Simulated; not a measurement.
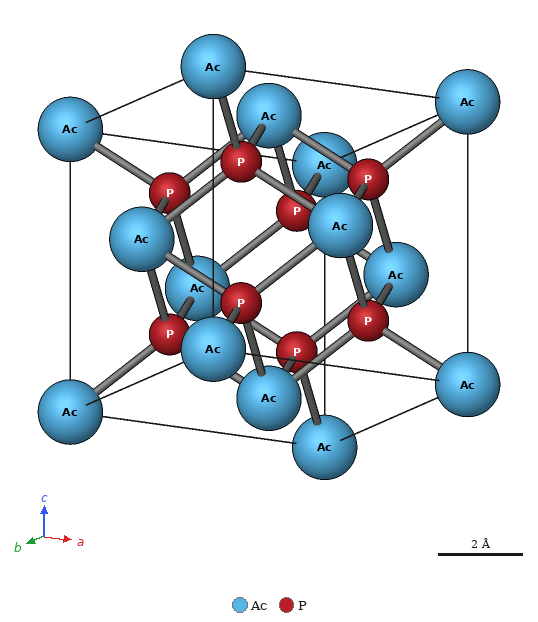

*The structure as given in the input (ball-and-stick view of the cell 4 times as large as that of the calculation, set on its symmetry axes, seen at an oblique angle).*

**Run report: AcP2, band-structure calculation**

AcP2 (3 atoms in the cell), computed with DFT PBEsol, scalar-relativistic, plane waves, PAW, no spin polarisation.

The structure was built on a prototype by a generator; it need not be a known phase.

## The program's output
```
Ac: projections on atomic orbitals take those of the free atom [Xe 4f14] 5d10 5f0 6s2 6p6 6d1 7s2, of charge +0.00 (hamiltonian.pseudopotentials.projection_atoms); the dataset's partial waves leave at most 8.6e-6 of an orbital's norm unspanned inside its sphere
scf.n_extra_bands = 13 over 16 filled bands (N_el = 31.0): the run solves 29 bands
Engine: dft, x86_64-unknown-linux-gnu
Pseudopotentials: kind: paw
Pseudopotential: Ac, paw, valence charge 21, recommended cutoff 590 eV (normal), Ac.paw
Pseudopotential: P, paw, valence charge 5, recommended cutoff 420 eV (normal), P.paw
Functional definition: PBEsol
  exchange = pbesol_x
  correlation = pbesol_c
Crystal: 3 atoms, lattice volume = 83.765 Å³
Basis set: ecut = 600 eV, 2741 PW (Γ), exchange–correlation on 90×90×90 points (8 copies of the dense FFT grid, shifted against one another)
Bands: 29, of which v1, the nominal top of the filled ones, is band 16 counted from 1 (15 counted from 0)
Symmetry: 48 space group operations
Space group: Fm-3m (ITA 225), of the structure as read, at distance tolerance 4.4e-5 Å
k-points: 29 of 512
Non-local potential: Ac, projectors of the file, l = 0: 3, l = 1: 3, l = 2: 3, l = 3: 3
Non-local potential: P, projectors of the file, l = 0: 2, l = 1: 2, l = 2: 2
PAW form: soft (Blöchl's): semilocal exchange-correlation on the pseudo side does not see the compensation charge
PAW frozen core: Ac, regenerated for the run's functional, and the local potential with it (the file was generated under x = pbe(κ = 0.804, μ = 0.2195149727645171), c = pbe(β = 0.06672455060314922))
PAW frozen core: P, regenerated for the run's functional, and the local potential with it (the file was generated under x = pbe(κ = 0.804, μ = 0.2195149727645171), c = pbe(β = 0.06672455060314922))
PAW one-centre angular grid: Ac, 590 points (default); XC on 64 Gauss nodes
PAW one-centre angular grid: P, 110 points (default); XC on 64 Gauss nodes
Initial density: superposition of atomic densities (chi_scale 0.1, normalization cell, long waves kept (reshape's long-wave potential 0.00 eV rms))
Initial wavefunctions: pseudopotential atomic-orbital guess
Functional: x = pbesol(κ = 0.804, μ = 0.12345679012345678), c = pbesol(β = 0.046)
SCF iter   1: F=—  HF=-17339.453847 eV  |F-HF|=—  |Δ(HF+E_count)|=         —  Δρ=2.37e-2  dr2=9.71e-1  ethr=3.10e-3  ⟨swp⟩=9.6  Hψ=5850  notcnv=0  defer=47
preconditioner: auto → Kerker (q_TF=auto, 2.312 Å⁻¹)  [metal: Δε(μ)=0.044 eV  Ē_g=12.106 eV  σ=0.050 eV  W_gap=0.46  n_scr=14 (ndim 8)  ℏωp=17.7 eV  f_vac=0.000  D(μ)=3.16/eV (n_scr^D=26)]
SCF iter   2: F=—  HF=-17339.243606 eV  |F-HF|=—  |Δ(HF+E_count)|=   2.10e-1  Δρ=1.42e-2  dr2=3.89e-1  ethr=3.10e-3  ⟨swp⟩=2.4  Hψ=1213  notcnv=0  defer=229
SCF iter   3: F=—  HF=-17339.110221 eV  |F-HF|=—  |Δ(HF+E_count)|=   1.33e-1  Δρ=3.46e-3  dr2=2.79e-2  ethr=1.25e-3  ⟨swp⟩=3.4  Hψ=1157  notcnv=0  defer=231
SCF iter   4: F=—  HF=-17339.105419 eV  |F-HF|=—  |Δ(HF+E_count)|=   4.80e-3  Δρ=1.13e-3  dr2=2.28e-3  ethr=9.01e-5  ⟨swp⟩=2.6  Hψ=960  notcnv=0  defer=232
SCF iter   5: F=—  HF=-17339.106517 eV  |F-HF|=—  |Δ(HF+E_count)|=   1.10e-3  Δρ=3.55e-4  dr2=1.53e-4  ethr=7.34e-6  ⟨swp⟩=2.0  Hψ=740  notcnv=0  defer=232
SCF iter   6: F=—  HF=-17339.106817 eV  |F-HF|=—  |Δ(HF+E_count)|=   3.00e-4  Δρ=9.06e-5  dr2=4.53e-6  ethr=4.94e-7  ⟨swp⟩=2.4  Hψ=843  notcnv=0  defer=232
SCF iter   7: F=—  HF=-17339.106874 eV  |F-HF|=—  |Δ(HF+E_count)|=   5.73e-5  Δρ=1.51e-5  dr2=1.10e-7  ethr=1.46e-8  ⟨swp⟩=2.8  Hψ=1353  notcnv=0  defer=232
SCF iter   8: F=-17339.106875 eV  HF=-17339.106875 eV  |F-HF|=1.71e-8  |Δ(HF+E_count)|=   6.65e-7  Δρ=2.37e-6  dr2=4.05e-9  ethr=3.23e-10  ⟨swp⟩=20.7  Hψ=8137  notcnv=0
SCF 1 converged in 8 iterations: F = -17339.106875 eV  dr2 = 4.05e-9
  greatest PAW one-centre occupation: 0.994 electrons in one spin orbital (limit 2), on the Ac atom at site 0 (counted from 0), in its partial waves of l = 2
NSCF: frozen V_eff on 86 k-points
NSCF: frozen V_eff on 72 k-points
SCF converged after 8 iterations
Free energy (F): -17339.106875 eV
Harris-Foulkes:  -17339.106875 eV  (|F-HF|=1.71e-8)
Internal energy: -17339.102371 eV  (E = F + TS)
E sigma→0 (E₀):  -17339.104623 eV
Entropy (-TS):   -0.004504 eV (-1.501 meV/atom)
Fermi energy:    8.744821 eV
--- Per-component energies (eV) ---
  E_band       = -662.410877
  E_kinetic    = 535.410895
  E_local      = -3929.496526  (includes V_loc(G=0)·N_el)
  E_nonlocal   = 703.301487
  E_hartree    = 1412.159762
  E_xc         = -734.076891
  E_vxc        = -343.014682  (∫ρ·V_xc dr)
  E_paw        = -12587.530516  (= ΣΔE_a)
  E_vpaw       = -452.931758  (= ΣTr[D̂ρ^β])
  E_aug_tail   = 0.000732  (compensation charges beyond the density's cutoff)
  E_ewald      = -2739.201315
  E_core_change = 0.330001  (= ΣΔE_core)
  E_smearing   = -0.004504  (= −TS)
  E_closure    = 0.000000  (closes the sum)
  Σ components = -17339.106875   (vs F -17339.106875, Δ=0.00e0)
--- Forces (eV/Å), atoms counted from 1 ---
  atom   1  Ac    -0.00000000     0.00000000    -0.00000000
  atom   2  P     -0.00000000    -0.00000000     0.00000000
  atom   3  P     -0.00000000     0.00000000     0.00000000
  max |Σ_I F_I| component: 3.47e-18 eV/Å
--- Stress (GPa, compression-positive) ---
       -0.001830      -0.000000       0.000000
       -0.000000      -0.001830       0.000000
        0.000000      -0.000000      -0.001830
  P = ⅓ Tr σ = -0.0018 GPa (-0.018 kbar)
--- Band table (eV; the first three rows and the last of 29) ---
  k-point 0: bands = ["-64.2721", "-64.2721", "-64.2597", "-64.2597", "-64.2597", "-25.2449", "-5.1292", "-5.1292", "-5.1292", "-1.6663", "0.7630", "5.6548", "5.6548", "5.6548", "9.3086", "9.3086", "9.3086", "11.1472", "11.1472", "13.9015", "15.3891", "15.3891", "15.3891", "15.4534", "15.4534", "15.4534", "16.1656", "16.9369", "16.9369"]
  k-point 1: bands = ["-64.2721", "-64.2721", "-64.2597", "-64.2597", "-64.2597", "-25.2436", "-5.2491", "-5.1390", "-5.1390", "-1.4378", "0.6133", "5.7618", "5.7618", "6.0175", "9.0012", "9.0012", "9.0259", "11.6071", "11.6071", "14.3077", "14.5207", "15.0530", "15.0530", "15.3957", "15.4806", "15.4806", "16.1144", "16.7532", "16.8850"]
  k-point 2: bands = ["-64.2721", "-64.2721", "-64.2597", "-64.2597", "-64.2597", "-25.2403", "-5.4957", "-5.1625", "-5.1625", "-0.9723", "0.4004", "6.0272", "6.0272", "6.8241", "8.4116", "8.5689", "8.5689", "12.3244", "12.3244", "13.0932", "14.4020", "14.4020", "15.4115", "15.5691", "15.6323", "15.6323", "15.8929", "16.6181", "16.8339"]
  k-point 28: bands = ["-64.2721", "-64.2721", "-64.2597", "-64.2597", "-64.2597", "-25.2326", "-5.5860", "-5.5860", "-5.2934", "0.2151", "0.2151", "5.4972", "6.1587", "7.8608", "7.8608", "8.8931", "9.5842", "12.5065", "12.5328", "13.8554", "13.8554", "14.4578", "14.4578", "14.9625", "15.1757", "15.5039", "15.6085", "15.6085", "15.9068"]
--- Löwdin populations: 3 sites ---
  site symbol       q [e]
     0     Ac     21.3073
     1      P      4.8197
     2      P      4.8197
  spilling = 0.001719 (of n_electrons = 31.000000)
--- Occupation matrices: 1 shell (Löwdin-built; ε = 2.00e-2, provisional) ---
  Ac0 f_5F: site group Oh (m-3m)
  Ac0 f_5F -      Tr n = 0.3205  λ = 0.031 0.031 0.031 0.048 0.048 0.048 0.085  [6× z3 0.17 (T1u 0.50) T1u(0.50) | xyz 1.00 (A2u 1.00) A2u(1.00)]
  Tr n, λ and their labels are of the run-group-symmetrised matrices; stabiliser: 96 of 96 elements of G0×{1,Θ} (closed), max defect 2.6e-16 at τ = 4.2e-3
```

## File populations.tsv
```
# site	symbol	l	j	q
# orbitals = lowdin
# n_electrons = 31.000000
# spilling = 0.001719
# projection_atom_Ac: [Xe 4f14] 5d10 5f0 6s2 6p6 6d1 7s2
0	Ac	0_6S	-	1.953156
0	Ac	0_7S	-	0.471314
0	Ac	1_6P	-	5.916007
0	Ac	2_5D	-	9.999919
0	Ac	2_6D	-	2.325877
0	Ac	3_5F	-	0.641024
1	P	0_3S	-	1.509191
1	P	1_3P	-	3.310510
2	P	0_3S	-	1.509191
2	P	1_3P	-	3.310510
```

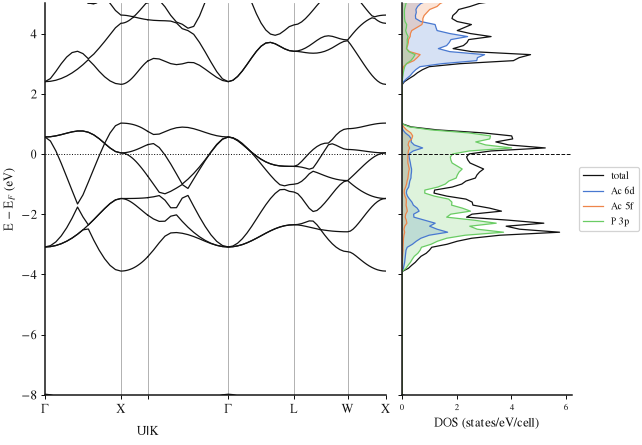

*Band structure along Γ–X–U|K–Γ–L–W–X and density of states (projected on Löwdin-orthogonalised atomic shells), with energies from the Fermi level.*

Bands cross the Fermi level: a metal at this level of theory.

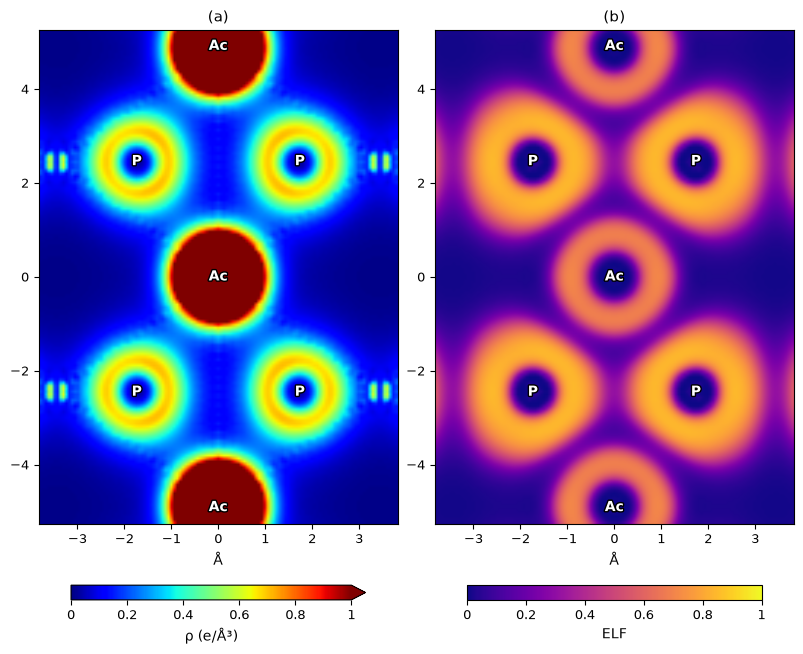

*(a) valence pseudo-density; (b) ELF on the (011) plane of the conventional cell.*

Atoms in the plane: Ac and P. Ac–P (3.01 Å): ρ is about 0.25 e/Å³ halfway; the ELF peaks at about 0.85 in the valence shell of P, 0.9 Å from its nucleus, and drops to about 0.25 between the two atoms; a polar contact without a shared pair, in a metal. Away from the nuclei the density in this plane falls to 0.009 e/Å³ at its lowest. The strong features right at Ac lie inside the PAW spheres (semicore, d or f shells) and say nothing about bonding. The fields are those of the smooth PAW valence density.

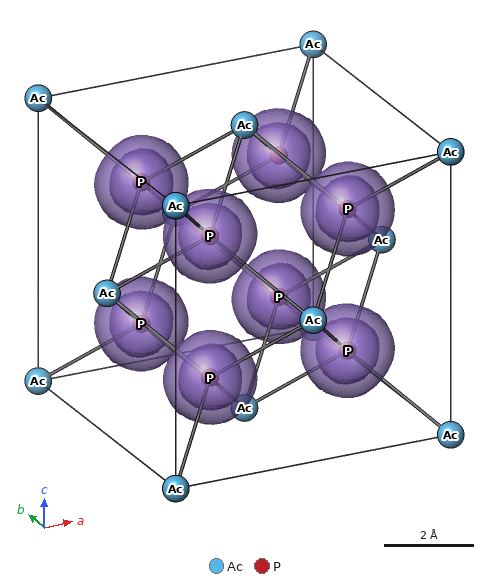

*Isosurface of the electron localisation function at 0.8 (purple), seen at an oblique angle. Core shells and regions of very low density are left out. Sticks mark near contacts. The outline is the cell set on symmetry axes.*

Values along some short contacts: Ac–P (3.01 Å): the ELF peaks at about 0.85 in the valence shell of P, 0.9 Å from its nucleus, and drops to about 0.25 between the two atoms; a polar contact without a shared pair, in a metal.

This output came from the following input.

## Input
```yaml
crystal:
  lattice:
    - [0.0, 3.4727813012, 3.4727813012]
    - [3.4727813012, 0.0, 3.4727813012]
    - [3.4727813012, 3.4727813012, 0.0]
  atoms:
    - { symbol: Ac, position: [0.0, 0.0, 0.0] }
    - { symbol: P, position: [0.25, 0.25, 0.25] }
    - { symbol: P, position: [0.75, 0.75, 0.75] }
basis:
  ecutwfc: 600
  ecutrho_ratio: 5
kpoints:
  mp_grid: { grid: [8, 8, 8] }
  band_path:
    path:
      - [[0.0, 0.0, 0.0], [0.5, 0.0, 0.5], [0.625, 0.25, 0.625]]
      - [[0.375, 0.375, 0.75], [0.0, 0.0, 0.0], [0.5, 0.5, 0.5], [0.5, 0.25, 0.75], [0.5, 0.0, 0.5]]
    npoints: 14
hamiltonian:
  xc: pbesol
scf:
  occupations: { method: gaussian, width: 0.05 }
  n_extra_bands: 13
output:
  forces: true
  stress: true
  eigenvalues: true
  populations: true
  hubbard: { sites: [{ species: Ac, l: f }] }
  dos: { projected: true, de: 0.02, nscf_kmesh: { grid: [12, 12, 12] } }
  bader: false
  write_density: true
  write_potential: true
  elf: true
  volumetric_format: npy
```

Command:
```bash
dft run input.yaml --threads 4 --pin off --max-ram 4096MiB --backend cpu --events-out ev --progress --plain --runs-dir out
```

## Summary

| quantity | value |
| --- | --- |
| outcome | converged |
| space group (tolerance 0.01 Å) | Fm-3m (225) |
| electrons treated | 31 |
| free energy | −17339.1069 eV |
| Fermi energy | 8.745 eV |
| gap on the k-point mesh | none (metallic) |
| pressure | 0.00 GPa |
| largest force (length of the vector) | under 0.001 eV/Å |
| hardware | 4 threads of Intel Xeon @ 2.50GHz (Skylake/Cascade Lake), 12 GiB of memory available, shared host |
| wall time | 7.5 s (CPU time 27 s) |
| peak memory | 0.69 GiB |

## Remarks

Spin–orbit coupling is left out, which matters for Ac.
